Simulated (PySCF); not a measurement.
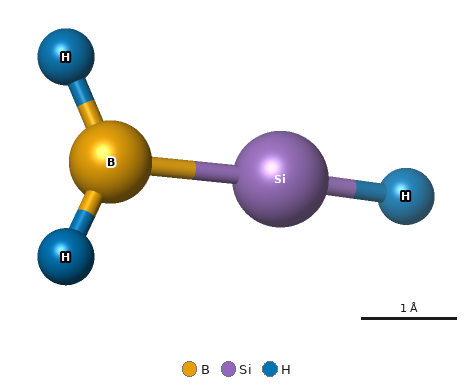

Figure 1. The input geometry (ball-and-stick view, seen at a tilt). Bond lengths as drawn: B–H 1.20 Å, B–Si 1.92 Å and H–Si 1.50 Å.

## Geometry relaxation of BSiH$_{3}$ (charge +1)

- system: BSiH$_{3}$, charge +1, multiplicity 2, SMILES B[SiH+]
- method: PBE0-D3(BJ)/def2-SVP geometry optimisation, gas phase (PySCF 2.14.0)

Input file
```
{"job": {"xc": "PBE0", "basis": "def2-SVP", "d3": "d3bj", "grid": 1, "kind": "geom"}, "charge": 1, "multiplicity": 2}
B      1.354224    -0.155824    -0.010021
Si    -0.505465    -0.346244    -0.452593
H      1.751362     0.978466     0.062325
H      1.938533    -1.186356     0.205003
H     -1.904443    -0.501773    -0.963794
```

The first line tells a small driver script what to run in PySCF; the rest is the geometry in Å.

Launch command:
```bash
OMP_NUM_THREADS=1 python <driver script> task.json out
```

The program's output
```
step   0  E = -315.44629405  max force = 0.003951
step   1  E = -315.44537729  max force = 0.022036
step   2  E = -315.44642217  max force = 0.003297
step   3  E = -315.44666332  max force = 0.004172
step   4  E = -315.44687429  max force = 0.003490
step   5  E = -315.44746392  max force = 0.007597
step   6  E = -315.44792964  max force = 0.004929
step   7  E = -315.44917743  max force = 0.010043
step   8  E = -315.45041702  max force = 0.011098
step   9  E = -315.45094757  max force = 0.003925
step  10  E = -315.45103642  max force = 0.001735
step  11  E = -315.45106081  max force = 0.000615
step  12  E = -315.45106484  max force = 0.000099
optimisation converged
```

Trajectory as extended XYZ (Å, eV, eV/Å), 13 frames, from step=0 to step=12
```
5
Properties=species:S:1:pos:R:3:forces:R:3 step=0 energy=-8583.73088
B     1.3542   -0.1558   -0.0100    0.0353  -0.0001  -0.0446
Si   -0.5055   -0.3462   -0.4526   -0.2032  -0.0152   0.0427
H     1.7514    0.9785    0.0623    0.0039  -0.0042   0.0034
H     1.9385   -1.1864    0.2050    0.0029   0.0049   0.0026
H    -1.9044   -0.5018   -0.9638    0.1611   0.0146  -0.0041
5
Properties=species:S:1:pos:R:3:forces:R:3 step=1 energy=-8583.70593
B     1.3795   -0.1876   -0.2750   -0.2046  -0.1091  -0.0989
Si   -0.5404   -0.3050   -0.1058    1.1331   0.0848   0.1432
H     1.8110    0.9254   -0.3848    0.0672   0.1060   0.0195
H     1.9592   -1.2408   -0.2364    0.0291  -0.0062   0.0297
H    -1.9752   -0.4041   -0.1575   -1.0249  -0.0755  -0.0935
5
Properties=species:S:1:pos:R:3:forces:R:3 step=2 energy=-8583.73436
B     1.3652   -0.1645   -0.0650   -0.0124  -0.0351  -0.0807
Si   -0.5275   -0.3353   -0.3674    0.0899   0.0184   0.1695
H     1.7779    0.9643   -0.0249    0.0179   0.0274   0.0111
H     1.9520   -1.2004    0.1135    0.0049   0.0046   0.0093
H    -1.9335   -0.4760   -0.8153   -0.1004  -0.0152  -0.1092
5
Properties=species:S:1:pos:R:3:forces:R:3 step=3 energy=-8583.74092
B     1.3638   -0.1650   -0.0684    0.0013  -0.0196  -0.1037
Si   -0.5355   -0.3346   -0.3381    0.0790   0.0219   0.2145
H     1.7785    0.9637   -0.0287    0.0127   0.0151   0.0139
H     1.9523   -1.1998    0.1095    0.0083   0.0000   0.0130
H    -1.9249   -0.4762   -0.8334   -0.1013  -0.0174  -0.1377
5
Properties=species:S:1:pos:R:3:forces:R:3 step=4 energy=-8583.74667
B     1.3657   -0.1658   -0.0780    0.0186  -0.0022  -0.0644
Si   -0.5382   -0.3336   -0.3201   -0.0898   0.0045   0.1795
H     1.7792    0.9638   -0.0277    0.0125  -0.0031  -0.0058
H     1.9533   -1.1994    0.1105    0.0114   0.0034  -0.0068
H    -1.9259   -0.4769   -0.8439    0.0473  -0.0026  -0.1025
5
Properties=species:S:1:pos:R:3:forces:R:3 step=5 energy=-8583.76271
B     1.3630   -0.1654   -0.0828    0.0874   0.0245  -0.0835
Si   -0.5508   -0.3309   -0.2626   -0.3907  -0.0196   0.1127
H     1.7844    0.9631   -0.0361   -0.0018  -0.0389  -0.0048
H     1.9537   -1.1988    0.1009    0.0104   0.0126  -0.0057
H    -1.9161   -0.4798   -0.8785    0.2947   0.0213  -0.0186
5
Properties=species:S:1:pos:R:3:forces:R:3 step=6 energy=-8583.77538
B     1.3560   -0.1643   -0.0764    0.0615  -0.0107  -0.1561
Si   -0.5646   -0.3300   -0.2338   -0.1245   0.0136   0.2535
H     1.7841    0.9606   -0.0457    0.0048  -0.0035   0.0214
H     1.9504   -1.1982    0.0904    0.0098   0.0081   0.0198
H    -1.8917   -0.4799   -0.8936    0.0484  -0.0076  -0.1386
5
Properties=species:S:1:pos:R:3:forces:R:3 step=7 energy=-8583.80934
B     1.3401   -0.1673   -0.0914   -0.0140  -0.0585  -0.0523
Si   -0.6028   -0.3249   -0.1361    0.3088   0.0544   0.5164
H     1.7706    0.9535   -0.0636    0.0607   0.0616  -0.0185
H     1.9419   -1.1968    0.0726    0.0341   0.0016  -0.0189
H    -1.8156   -0.4763   -0.9405   -0.3896  -0.0592  -0.4267
5
Properties=species:S:1:pos:R:3:forces:R:3 step=8 energy=-8583.84307
B     1.3074   -0.1634   -0.0720    0.0054  -0.0745  -0.0311
Si   -0.6556   -0.3205   -0.0041    0.4182   0.0828   0.5707
H     1.7659    0.9450   -0.1037    0.0417   0.0893  -0.0035
H     1.9183   -1.1956    0.0275    0.0281  -0.0195  -0.0003
H    -1.7018   -0.4774   -1.0068   -0.4935  -0.0781  -0.5358
5
Properties=species:S:1:pos:R:3:forces:R:3 step=9 energy=-8583.85750
B     1.2930   -0.1637   -0.0576    0.0126  -0.0488   0.0147
Si   -0.6833   -0.3175    0.0716    0.1925   0.0331   0.1585
H     1.7586    0.9424   -0.1287    0.0019   0.0526   0.0025
H     1.9094   -1.1971    0.0021   -0.0052  -0.0082   0.0056
H    -1.6435   -0.4760   -1.0465   -0.2018  -0.0288  -0.1813
5
Properties=species:S:1:pos:R:3:forces:R:3 step=10 energy=-8583.85992
B     1.3069   -0.1652   -0.0551    0.0067  -0.0137  -0.0892
Si   -0.6679   -0.3182    0.0435   -0.0457  -0.0017   0.0110
H     1.7649    0.9467   -0.1211   -0.0065  -0.0015   0.0286
H     1.9235   -1.1983    0.0120   -0.0037   0.0087   0.0286
H    -1.6933   -0.4768   -1.0383    0.0493   0.0082   0.0209
5
Properties=species:S:1:pos:R:3:forces:R:3 step=11 energy=-8583.86059
B     1.3054   -0.1675   -0.0666   -0.0005  -0.0023   0.0316
Si   -0.6701   -0.3181    0.0499   -0.0088  -0.0030  -0.0155
H     1.7602    0.9464   -0.1187    0.0007  -0.0021  -0.0131
H     1.9238   -1.1981    0.0158    0.0007   0.0032  -0.0120
H    -1.6853   -0.4745   -1.0394    0.0080   0.0041   0.0089
5
Properties=species:S:1:pos:R:3:forces:R:3 step=12 energy=-8583.86070
B     1.3042   -0.1674   -0.0622    0.0002  -0.0051  -0.0006
Si   -0.6716   -0.3183    0.0529    0.0018   0.0001   0.0020
H     1.7591    0.9459   -0.1218    0.0002   0.0016  -0.0002
H     1.9229   -1.1982    0.0130    0.0009   0.0014   0.0008
H    -1.6806   -0.4739   -1.0411   -0.0030   0.0020  -0.0020
```

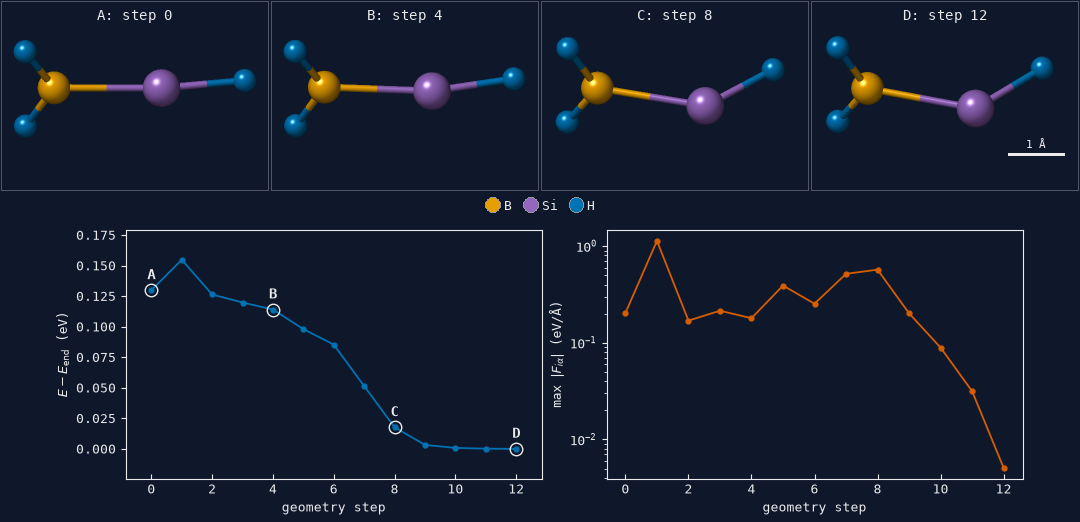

Figure 2. Frames of the relaxation (ball-and-stick view, seen at a tilt) above the curves, on which the letters mark them (steps are counted from 0).

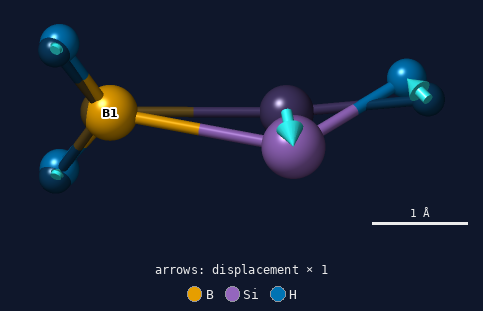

Figure 3. Start (faint) and end (solid) with the displacements as teal arrows, at true length (ball-and-stick view, seen at a tilt). The two geometries are laid on each other by the best rigid fit. The energy falls by 0.130 eV in 12 geometry steps. The largest force component goes from 0.2 to 0.0051 eV/Å. Si2 moves most after the best rigid fit: 0.47 Å. By element the largest moves are Si 0.47 Å, H 0.36 Å, B 0.06 Å. Among the contacts that change: B1–Si2 1.921 → 1.985 Å. Among the angles that change: B1–Si2–H5 173.3° → 129.5°, H3–B1–H4 129.5° → 126.9°. (Atoms are counted from 1 in the order of the input.)

Key numbers

| quantity | value |
| --- | --- |
| outcome | converged |
| total energy | −315.451065 hartree |
| ⟨S²⟩ | 0.758 |
| point group | Cs |
| hardware | 1 CPU thread, shared host |
| wall time | 8 s |
| peak memory | 0.36 GiB |

Hardware: one thread of Arm Neoverse V2. The machine was shared with other jobs.
